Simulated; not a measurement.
# Li3SbO2: from a guess to a relaxed structure, part 3 of 3

Aim: relax a trial structure of Li3SbO2 and see where it ends.

DFT PBE, scalar-relativistic, plane waves, PAW.

### Step 4. Full relaxation

The end of the coarse run is made exact in the group found at a tolerance of 0.06 Å and reduced to its primitive cell.

input.yaml reads:

```yaml
crystal:
  lattice:
    - [3.289729903, 0.0, 0.0]
    - [-1.6448649515, 2.8489896676, 0.0]
    - [0.0, 0.0, 7.6109978363]
  atoms:
    - { symbol: Li, position: [0.6666666667, 0.3333333333, 0.2814670471] }
    - { symbol: Li, position: [0.3333333333, 0.6666666667, 0.5] }
    - { symbol: Li, position: [0.6666666667, 0.3333333333, 0.7185329529] }
    - { symbol: Sb, position: [0.0, 0.0, 0.0] }
    - { symbol: O, position: [0.0, 0.0, 0.3089095606] }
    - { symbol: O, position: [0.0, 0.0, 0.6910904394] }
basis:
  ecutwfc: 420
kpoints:
  mp_grid: { grid: [15, 15, 6] }
hamiltonian:
  xc: pbe
scf:
  occupations: { method: gaussian, width: 0.1 }
output:
  forces: true
  stress: true
  eigenvalues: true
  write_density: true
  write_potential: true
  elf: true
  volumetric_format: npy
relax:
  adjacent_minimum: "off"
  f_tol: 0.01
  max_steps: 80
  cell: { stress_tol: 0.05 }
```

Command:

```bash
$ dft run input.yaml --threads 1 --pin off --max-ram 2048MiB --backend cpu --events-out ev --progress --plain --runs-dir out
```

What it wrote:

```text
Warning: RAYON_NUM_THREADS=1 ignored (pool sized by the plan → 1); use --threads N
Engine: dft, x86_64-unknown-linux-gnu
Pseudopotentials: kind: paw
Pseudopotential: Li, paw, valence charge 3, recommended cutoff 420 eV (normal), Li.paw
Pseudopotential: Sb, paw, valence charge 15, recommended cutoff 420 eV (normal), Sb.paw
Pseudopotential: O, paw, valence charge 6, recommended cutoff 420 eV (normal), O.paw
Functional definition: PBE
  parameter kappa = 0.804
  parameter beta = 0.06672455060314922
  exchange = pbe_x(kappa = kappa, mu = beta*pi^2/3)
  correlation = pbe_c(beta = beta)
Crystal: 6 atoms, lattice volume = 71.333 Å³
Basis set: ecut = 420 eV, 1417 PW (Γ), exchange–correlation on 48×48×108 points (8 copies of the dense FFT grid, shifted against one another)
Bands: 24, of which v1, the nominal top of the filled ones, is band 18 counted from 1 (17 counted from 0)
Symmetry: 12 space group operations
Space group: P-6m2 (ITA 187), of the structure as read, at distance tolerance 4.1e-5 Å
k-points: 108 of 1350 (time reversal used)
Non-local potential: Li, projectors of the file, l = 0: 3, l = 1: 2, l = 2: 1
Non-local potential: Sb, projectors of the file, l = 0: 2, l = 1: 2, l = 2: 2, l = 3: 2
Non-local potential: O, projectors of the file, l = 0: 2, l = 1: 2, l = 2: 1
PAW form: soft (Blöchl's): semilocal exchange-correlation on the pseudo side does not see the compensation charge
PAW one-centre angular grid: Li, 110 points (default); XC on 64 Gauss nodes
PAW one-centre angular grid: Sb, 590 points (default); XC on 64 Gauss nodes
PAW one-centre angular grid: O, 110 points (default); XC on 64 Gauss nodes
Initial density: superposition of atomic densities (neutral atoms: chi_scale 0, normalization atom), corrected by the library's trained network
Initial wavefunctions: pseudopotential atomic-orbital guess
Functional: x = pbe(κ = 0.804, μ = 0.2195149727645171), c = pbe(β = 0.06672455060314922)
SCF iter   1: F=—  HF=-8236.532380 eV  |F-HF|=—  |Δ(HF+E_count)|=         —  Δρ=2.63e-3  dr2=1.53e-2  ethr=1.77e-3  ⟨swp⟩=6.5  Hψ=12977  notcnv=0  defer=7
preconditioner: auto → Kerker (q_TF=auto, 2.434 Å⁻¹)  [metal: Δε(μ)=0.048 eV  Ē_g=11.765 eV  σ=0.100 eV  W_gap=0.26  n_scr=22 (ndim 8)  ℏωp=19.7 eV  f_vac=0.000  D(μ)=0.63/eV (n_scr^D=2)]
SCF iter   2: F=—  HF=-8236.530417 eV  |F-HF|=—  |Δ(HF+E_count)|=   1.96e-3  Δρ=1.71e-3  dr2=9.44e-3  ethr=4.25e-5  ⟨swp⟩=1.2  Hψ=3502  notcnv=0  defer=13
SCF iter   3: F=—  HF=-8236.528882 eV  |F-HF|=—  |Δ(HF+E_count)|=   1.53e-3  Δρ=9.07e-4  dr2=2.34e-3  ethr=2.62e-5  ⟨swp⟩=2.3  Hψ=3493  notcnv=0  defer=13
SCF iter   4: F=—  HF=-8236.528283 eV  |F-HF|=—  |Δ(HF+E_count)|=   6.00e-4  Δρ=5.23e-4  dr2=4.99e-4  ethr=6.49e-6  ⟨swp⟩=2.1  Hψ=4059  notcnv=0  defer=13
SCF iter   5: F=—  HF=-8236.528230 eV  |F-HF|=—  |Δ(HF+E_count)|=   5.31e-5  Δρ=1.71e-4  dr2=5.58e-5  ethr=1.39e-6  ⟨swp⟩=2.2  Hψ=3865  notcnv=0  defer=13
SCF iter   6: F=—  HF=-8236.528307 eV  |F-HF|=—  |Δ(HF+E_count)|=   7.68e-5  Δρ=7.44e-5  dr2=7.08e-6  ethr=1.55e-7  ⟨swp⟩=2.2  Hψ=3389  notcnv=0  defer=13
SCF iter   7: F=—  HF=-8236.528304 eV  |F-HF|=—  |Δ(HF+E_count)|=   2.24e-6  Δρ=2.05e-5  dr2=3.33e-7  ethr=1.97e-8  ⟨swp⟩=2.0  Hψ=3960  notcnv=0  defer=13
SCF iter   8: F=-8236.528304 eV  HF=-8236.528304 eV  |F-HF|=8.46e-9  |Δ(HF+E_count)|=   6.95e-8  Δρ=6.62e-6  dr2=3.30e-8  ethr=2.78e-10  ⟨swp⟩=13.1  Hψ=18871  notcnv=0
SCF 1 converged in 8 iterations: F = -8236.528304 eV  dr2 = 3.30e-8
relax step   1: F+E_penalty+E_count = -8236.52830438 eV  Δ(F+E_penalty+E_count) = +0.000e0 eV  max|allowed force component| = 5.208e-2 eV/Å  Δτ_max = 0.0000 Å  P = +0.152 GPa  Ω = 71.333 Å³  (8 SCF iters, dr2 threshold 1.00e-7 eV, accepted)
Crystal: 6 atoms, lattice volume = 71.363 Å³
Initial density: handed on by an earlier stage of this run
Initial wavefunctions: those handed on with the density
iter 1 solved again at ethr=1.70e-6 eV; its pass at ethr=3.10e-3 eV (dr2=6.12e-4 eV) is discarded
SCF iter   1: F=—  HF=-8236.528720 eV  |F-HF|=—  |Δ(HF+E_count)|=         —  Δρ=1.13e-3  dr2=6.10e-4  ethr=1.70e-6  ⟨swp⟩=2.1  Hψ=13532  notcnv=0
preconditioner: auto → Kerker (q_TF=auto, 2.434 Å⁻¹)  [metal: Δε(μ)=0.048 eV  Ē_g=11.758 eV  σ=0.100 eV  W_gap=0.26  n_scr=22 (ndim 8)  ℏωp=19.7 eV  f_vac=0.000  D(μ)=0.64/eV (n_scr^D=2)]
SCF iter   2: F=—  HF=-8236.528714 eV  |F-HF|=—  |Δ(HF+E_count)|=   6.05e-6  Δρ=6.26e-4  dr2=3.36e-4  ethr=1.69e-6  ⟨swp⟩=1.0  Hψ=2592  notcnv=0
SCF iter   3: F=—  HF=-8236.528669 eV  |F-HF|=—  |Δ(HF+E_count)|=   4.46e-5  Δρ=1.20e-4  dr2=5.83e-5  ethr=9.34e-7  ⟨swp⟩=1.0  Hψ=2597  notcnv=0
SCF iter   4: F=—  HF=-8236.528727 eV  |F-HF|=—  |Δ(HF+E_count)|=   5.78e-5  Δρ=6.15e-5  dr2=1.02e-5  ethr=1.62e-7  ⟨swp⟩=1.8  Hψ=2778  notcnv=0
SCF iter   5: F=—  HF=-8236.528726 eV  |F-HF|=—  |Δ(HF+E_count)|=   1.23e-6  Δρ=1.96e-5  dr2=5.82e-7  ethr=2.83e-8  ⟨swp⟩=2.0  Hψ=3018  notcnv=0
SCF iter   6: F=-8236.528726 eV  HF=-8236.528726 eV  |F-HF|=1.33e-8  |Δ(HF+E_count)|=   6.38e-8  Δρ=5.96e-6  dr2=4.26e-8  ethr=4.71e-10  ⟨swp⟩=9.9  Hψ=17259  notcnv=0
SCF 2 converged in 6 iterations: F = -8236.528726 eV  dr2 = 4.26e-8
relax step   2: F+E_penalty+E_count = -8236.52872556 eV  Δ(F+E_penalty+E_count) = -4.212e-4 eV  max|allowed force component| = 8.242e-3 eV/Å  Δτ_max = 0.0090 Å  P = -0.034 GPa  Ω = 71.363 Å³  energy of the carried Pulay correction = -6.630e-5 eV  (6 SCF iters, dr2 threshold 1.70e-7 eV, accepted)
Crystal: 6 atoms, lattice volume = 71.348 Å³
iter 1 solved again at ethr=1.10e-7 eV; its pass at ethr=3.10e-3 eV (dr2=3.96e-5 eV) is discarded
SCF iter   1: F=—  HF=-8236.528721 eV  |F-HF|=—  |Δ(HF+E_count)|=         —  Δρ=1.91e-4  dr2=4.02e-5  ethr=1.10e-7  ⟨swp⟩=2.4  Hψ=13115  notcnv=0
preconditioner: auto → Kerker (q_TF=auto, 2.434 Å⁻¹)  [metal: Δε(μ)=0.047 eV  Ē_g=11.760 eV  σ=0.100 eV  W_gap=0.26  n_scr=22 (ndim 8)  ℏωp=19.7 eV  f_vac=0.000  D(μ)=0.65/eV (n_scr^D=2)]
SCF iter   2: F=—  HF=-8236.528792 eV  |F-HF|=—  |Δ(HF+E_count)|=   7.10e-5  Δρ=1.14e-4  dr2=2.35e-5  ethr=1.10e-7  ⟨swp⟩=1.0  Hψ=2592  notcnv=0
SCF iter   3: F=—  HF=-8236.528787 eV  |F-HF|=—  |Δ(HF+E_count)|=   4.74e-6  Δρ=3.36e-5  dr2=2.46e-6  ethr=6.54e-8  ⟨swp⟩=2.0  Hψ=2940  notcnv=0
SCF iter   4: F=—  HF=-8236.528788 eV  |F-HF|=—  |Δ(HF+E_count)|=   5.98e-7  Δρ=1.04e-5  dr2=2.68e-7  ethr=6.84e-9  ⟨swp⟩=2.4  Hψ=3201  notcnv=0
SCF iter   5: F=—  HF=-8236.528788 eV  |F-HF|=—  |Δ(HF+E_count)|=   2.47e-8  Δρ=4.12e-6  dr2=2.54e-8  ethr=7.44e-10  ⟨swp⟩=2.8  Hψ=4389  notcnv=0
SCF iter   6: F=-8236.528788 eV  HF=-8236.528788 eV  |F-HF|=8.00e-11  |Δ(HF+E_count)|=   3.36e-9  Δρ=1.35e-6  dr2=1.81e-9  ethr=2.45e-11  ⟨swp⟩=7.4  Hψ=12970  notcnv=0
SCF 3 converged in 6 iterations: F = -8236.528788 eV  dr2 = 1.81e-9
relax step   3: F+E_penalty+E_count = -8236.52878755 eV  Δ(F+E_penalty+E_count) = -6.199e-5 eV  max|allowed force component| = 6.214e-4 eV/Å  Δτ_max = 0.0022 Å  P = +0.000 GPa  Ω = 71.348 Å³  energy of the carried Pulay correction = -3.165e-5 eV  (6 SCF iters, dr2 threshold 8.82e-9 eV, accepted)
Initial wavefunctions: pseudopotential atomic-orbital guess (no wavefunctions were taken with the density)
iter 1 solved again at ethr=2.00e-7 eV; its pass at ethr=3.10e-3 eV (dr2=7.21e-5 eV) is discarded
SCF iter   1: F=—  HF=-8236.528746 eV  |F-HF|=—  |Δ(HF+E_count)|=         —  Δρ=3.72e-5  dr2=3.51e-8  ethr=2.00e-7  ⟨swp⟩=2.7  Hψ=18916  notcnv=0
eigensolver tolerance schedule: the retry pair's looser diagonalisation over-reported the residual by 2051.66 of it (diagonalisation noise at 0.15 of the residual, at the tolerance the schedule requests for it); recorded, not acted on — ethr = c·dr2/N_el stays at c = 1.0e-1
preconditioner: auto → Kerker (q_TF=auto, 2.434 Å⁻¹)  [metal: Δε(μ)=0.047 eV  Ē_g=11.761 eV  σ=0.100 eV  W_gap=0.26  n_scr=22 (ndim 8)  ℏωp=19.7 eV  f_vac=0.000  D(μ)=0.65/eV (n_scr^D=2)]
SCF iter   2: F=—  HF=-8236.528828 eV  |F-HF|=—  |Δ(HF+E_count)|=   8.21e-5  Δρ=1.88e-5  dr2=7.99e-9  ethr=9.75e-11  ⟨swp⟩=2.8  Hψ=5119  notcnv=0
SCF iter   3: F=—  HF=-8236.528831 eV  |F-HF|=—  |Δ(HF+E_count)|=   3.05e-6  Δρ=4.92e-6  dr2=1.05e-9  ethr=2.22e-11  ⟨swp⟩=2.3  Hψ=4567  notcnv=0
SCF iter   4: F=—  HF=-8236.528832 eV  |F-HF|=—  |Δ(HF+E_count)|=   2.19e-7  Δρ=3.49e-7  dr2=2.37e-10  ethr=2.91e-12  ⟨swp⟩=2.8  Hψ=4535  notcnv=0
iter 5 did not close the SCF: its close was put off for the readings that it lacked (scf_convergence_deferred on its scf_iter line)
SCF iter   5: F=-8236.528832 eV  HF=-8236.528832 eV  |F-HF|=9.09e-12  |Δ(HF+E_count)|=  1.55e-10  Δρ=1.20e-7  dr2=4.33e-11  ethr=1.00e-12  ⟨swp⟩=1.1  Hψ=2604  notcnv=0
SCF iter   6: F=-8236.528832 eV  HF=-8236.528832 eV  |F-HF|=1.82e-12  |Δ(HF+E_count)|=  1.46e-11  Δρ=4.48e-8  dr2=1.90e-12  ethr=1.00e-12  ⟨swp⟩=5.3  Hψ=11620  notcnv=0
SCF 4 converged in 6 iterations: F = -8236.528832 eV  dr2 = 1.90e-12
relax step   4: F+E_penalty+E_count = -8236.52883150 eV  Δ(F+E_penalty+E_count) = -4.395e-5 eV  max|allowed force component| = 6.595e-4 eV/Å  Δτ_max = 0.0000 Å  P = +0.001 GPa  Ω = 71.348 Å³  stress off target by 1.97e-2 GPa  SCF on the basis re-selected at this cell (its energy is not comparable with the rows above)  (6 SCF iters)
basis re-selected at this cell: Δ(F+E_penalty+E_count) = -4.395e-5 eV, ΔP = +0.001 GPa vs the last step (what re-selecting the basis moved, of the pressure what is left beyond the Pulay correction that the steps carried, after the strain that the cell walked since its last selection, with what the two solves' SCF thresholds leave and, on support functions, any second-order correction that the steps lacked; it is no measure of the basis error at this ecutwfc). This SCF's stress stands 1.97e-2 GPa from its target on what of the cell is left free (relax.cell.stress_tol is 5.00e-2 GPa) and its largest allowed force component is 6.60e-4 eV/Å (relax.f_tol is 1.00e-2 eV/Å): within both
SCF converged after 6 iterations
Free energy (F): -8236.528832 eV
Harris-Foulkes:  -8236.528832 eV  (|F-HF|=1.82e-12)
Internal energy: -8236.525594 eV  (E = F + TS)
E sigma→0 (E₀):  -8236.527213 eV
Entropy (-TS):   -0.003237 eV (-0.540 meV/atom)
Fermi energy:    7.560965 eV
--- Per-component energies (eV) ---
  E_band       = -434.757003
  E_kinetic    = 624.437529
  E_local      = -2686.515019  (includes V_loc(G=0)·N_el)
  E_nonlocal   = 358.517984
  E_hartree    = 1099.813893
  E_xc         = -320.953831
  E_vxc        = -329.553715  (∫ρ·V_xc dr)
  E_paw        = -4952.950946  (= ΣΔE_a)
  E_vpaw       = -601.276352  (= ΣTr[D̂ρ^β])
  E_aug_tail   = 0.004792  (compensation charges beyond the density's cutoff)
  E_ewald      = -2358.879997
  E_smearing   = -0.003237  (= −TS)
  E_closure    = 0.000000  (closes the sum)
  Σ components = -8236.528832   (vs F -8236.528832, Δ=0.00e0)
--- Forces (eV/Å), atoms counted from 1 ---
  atom   1  Li    -0.00000000    -0.00000000    -0.00030586
  atom   2  Li    -0.00000000     0.00000000     0.00000000
  atom   3  Li    -0.00000000    -0.00000000     0.00030586
  atom   4  Sb     0.00000000     0.00000000     0.00000000
  atom   5  O      0.00000000    -0.00000000     0.00065950
  atom   6  O      0.00000000    -0.00000000    -0.00065950
  max |Σ_I F_I| component: 3.89e-16 eV/Å
--- Stress (GPa, compression-positive) ---
        0.011698       0.000000       0.000000
        0.000000       0.011698       0.000000
        0.000000       0.000000      -0.019653
  P = ⅓ Tr σ = 0.0012 GPa (0.012 kbar)
--- Band table (eV; the first three rows and the last of 108) ---
  k-point 0: bands = ["-38.8377", "-37.4180", "-37.4177", "-22.1430", "-22.0917", "-22.0917", "-22.0893", "-22.0893", "-10.3302", "-10.0730", "-4.3257", "2.4095", "3.7467", "4.9297", "4.9297", "5.1808", "5.1808", "8.5377", "11.1165", "12.3999", "12.3999", "14.2156", "15.5271", "16.5545"]
  k-point 1: bands = ["-38.8377", "-37.4181", "-37.4177", "-22.1430", "-22.0917", "-22.0917", "-22.0893", "-22.0893", "-10.3178", "-10.0881", "-4.3067", "2.1167", "4.1703", "4.9428", "4.9428", "5.1664", "5.1664", "8.2741", "11.2993", "12.4062", "12.4062", "13.9367", "15.8664", "16.6167"]
  k-point 2: bands = ["-38.8377", "-37.4181", "-37.4176", "-22.1430", "-22.0917", "-22.0917", "-22.0893", "-22.0893", "-10.2864", "-10.1248", "-4.2681", "1.7329", "4.8969", "4.9754", "4.9754", "5.1310", "5.1310", "7.7086", "11.6625", "12.4190", "12.4190", "13.4843", "16.5062", "16.8044"]
  k-point 107: bands = ["-38.8298", "-37.4074", "-37.4060", "-22.1192", "-22.1190", "-22.0873", "-22.0444", "-22.0429", "-10.1002", "-9.9188", "-0.5042", "2.5417", "2.8562", "3.1372", "3.1562", "3.9125", "5.0505", "5.2292", "6.2415", "11.0027", "11.0779", "13.3587", "13.9091", "16.1009"]
--- Relaxed structure (3 steps of the walk, 3 accepted, 1 SCFs on fresh bases) ---
  F+E_penalty+E_count = -8236.52883150 eV   max|allowed force component| = 6.595e-4 eV/Å   (the final SCF, on the basis selected at the relaxed cell)
  cell:  # Å, volume = 71.3477 Å³
    - [3.2919709137977873, 0.0, 0.0]
    - [-1.6459854568988936, 2.850930439868357, 0.0]
    - [0.0, 0.0, 7.602167891109957]
  atoms:
    - { symbol: Li, position: [0.6666666666666666, 0.3333333333333333, 0.28229040289952617] }
    - { symbol: Li, position: [0.33333333333333337, 0.6666666666666669, 0.5] }
    - { symbol: Li, position: [0.6666666666666666, 0.3333333333333333, 0.7177095971004738] }
    - { symbol: Sb, position: [-1.850371707924006e-17, -1.233581138454445e-17, 4.748401352029889e-21] }
    - { symbol: O, position: [-1.850371707924006e-17, -1.2335811384544455e-17, 0.3099606106861909] }
    - { symbol: O, position: [-1.850371707924006e-17, -1.2335811384544455e-17, 0.6900393893138091] }
```

Wall time 70 s (1 thread of Intel Xeon Platinum 8375C at 2.90GHz (Ice Lake), shared host); peak memory 0.52 GiB.

Step by step:

| step | energy from step 1 (eV/cell) | largest force component (eV/Å) | pressure (GPa) | volume (Å³) |
| --- | --- | --- | --- | --- |
| 1 | 0.0000 | 0.0521 | 0.15 | 71.33 |
| 2 | -0.0004 | 0.0082 | -0.03 | 71.36 |
| 3 | -0.0005 | 0.0006 | 0.00 | 71.35 |
| 4 | -0.0005 | 0.0007 | 0.00 | 71.35 |

Step 1 is the start. Step 4 repeats the geometry before it on a plane-wave basis chosen anew for that cell, so its energy need not be comparable with the rows above.

|  | before | after | change |
| --- | --- | --- | --- |
| a (Å) | 3.290 | 3.292 | +0.1 % |
| b (Å) | 3.290 | 3.292 | +0.1 % |
| c (Å) | 7.611 | 7.602 | -0.1 % |
| volume (Å³/atom) | 11.89 | 11.89 | 0.0 % |
| shortest distance (Å) | 1.911 | 1.912 | +0.1 % |
| space group (0.01 Å) | P-6m2 | P-6m2 | same |

The run keeps the 12 symmetry operations of the start, so it could not have lowered the symmetry.

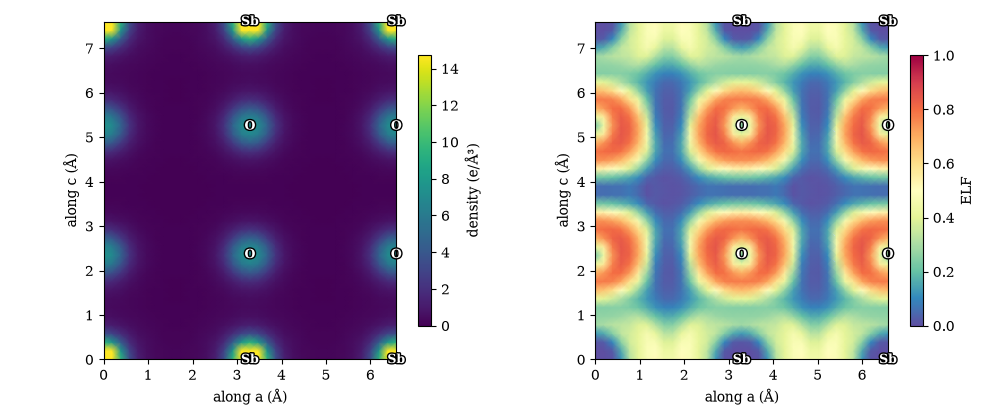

Density (left) and ELF (right) in a lattice plane of the grid's cell (edges 3.29 and 7.60 Å, at 1.000 of the third edge), which holds Sb and O. Only atoms in the plane are labelled; the density scale stops at 14.72 e/Å³. Both are smooth fields of the valence electrons: close to the nuclei they are not physical.

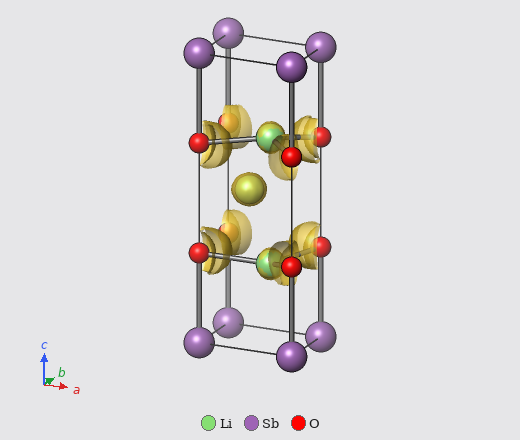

Surface of ELF = 0.79, drawn in one cell.

Maxima of ELF outside the ion cores: 0.85 in the shell around O, 0.6 Å from O; 0.85 beside O, off the lines to its neighbours, 0.7 Å from O; 0.52 beside Sb, off the lines to its neighbours, 1.3 Å from Sb.

### Step 5. Changed: n_extra_bands 4

input.yaml reads:

```yaml
crystal:
  lattice:
    - [3.2919709138, 0.0, 0.0]
    - [-1.6459854569, 2.8509304399, 0.0]
    - [0.0, 0.0, 7.6021678911]
  atoms:
    - { symbol: Li, position: [0.6666666667, 0.3333333333, 0.2822904029] }
    - { symbol: Li, position: [0.3333333333, 0.6666666667, 0.5] }
    - { symbol: Li, position: [0.6666666667, 0.3333333333, 0.7177095971] }
    - { symbol: Sb, position: [0.0, 0.0, 0.0] }
    - { symbol: O, position: [0.0, 0.0, 0.3099606107] }
    - { symbol: O, position: [0.0, 0.0, 0.6900393893] }
basis:
  ecutwfc: 420
kpoints:
  mp_grid: { grid: [15, 15, 6] }
hamiltonian:
  xc: pbe
scf:
  occupations: { method: gaussian, width: 0.1 }
  n_extra_bands: 4
output:
  forces: true
  eigenvalues: true
  stress: true
```

Command:

```bash
$ dft run input.yaml --threads 1 --pin off --max-ram 2048MiB --backend cpu --events-out ev --progress --plain --runs-dir out
```

What it wrote (excerpt; [...] marks lines left out):

```text
Warning: RAYON_NUM_THREADS=1 ignored (pool sized by the plan → 1); use --threads N
scf.n_extra_bands = 4 over 18 filled bands (N_el = 36.0): the run solves 22 bands
[...]
Pseudopotentials: kind: paw
Pseudopotential: Li, paw, valence charge 3, recommended cutoff 420 eV (normal), Li.paw
Pseudopotential: Sb, paw, valence charge 15, recommended cutoff 420 eV (normal), Sb.paw
Pseudopotential: O, paw, valence charge 6, recommended cutoff 420 eV (normal), O.paw
[...]
  atom   3  Li     0.00000000    -0.00000000     0.00029848
  atom   4  Sb     0.00000000     0.00000000     0.00000000
  atom   5  O     -0.00000000    -0.00000000     0.00065134
  atom   6  O      0.00000000    -0.00000000    -0.00065134
[...]
--- Stress (GPa, compression-positive) ---
        0.011706       0.000000       0.000000
        0.000000       0.011706       0.000000
        0.000000       0.000000      -0.019383
  P = ⅓ Tr σ = 0.0013 GPa (0.013 kbar)
--- Band table (eV; the first three rows and the last of 108) ---
[... band rows left out ...]
[...]
```

Wall time 15 s (1 thread of Intel Xeon Platinum 8375C at 2.90GHz (Ice Lake), shared host); peak memory 0.47 GiB.

| run | ending | energy change | pressure (GPa) | gap (eV) | force (eV/Å) | cycles | time |
| --- | --- | --- | --- | --- | --- | --- | --- |
| step 4 | converged | 0 | 0.0 | 0.00 | 0.00 | - | 70 s |
| variant | converged | 0.0 meV/atom | 0.0 | 0.00 | 0.00 | 8 | 15 s |

With the changed band count the energy agrees within 0.5 meV/atom.

### Step 6. Summary of results

The summary covers parts 1 to 3. Changes of volume or cell count from the first structure of part 1.

```
                                                              quantity                                                                       value
                                symmetry at the end (tolerance 0.05 Å)                                                 space group P-6m2 (No. 187)
                                                     conventional cell  a = 3.292 Å, b = 3.292 Å, c = 7.602 Å, α = 90.00°, β = 90.00°, γ = 120.00°
                                                                volume                                                               11.89 Å³/atom
energy over the elements (uncorrected; H, N, O, F and Cl as molecules)                                                               -1.34 eV/atom
                                                       gap on the mesh                                                                none (metal)
```

**Reading.** The space group P-6m2 (No. 187) is kept, and the volume per atom grows by 41.8 % from the first guess. A negative formation energy is needed for stability but isn't enough; other structures and compounds were not set against it here. No finished test with a distortion of lower symmetry is shown, so the end may be a saddle point. The runs treat Sb without spin-orbit coupling.
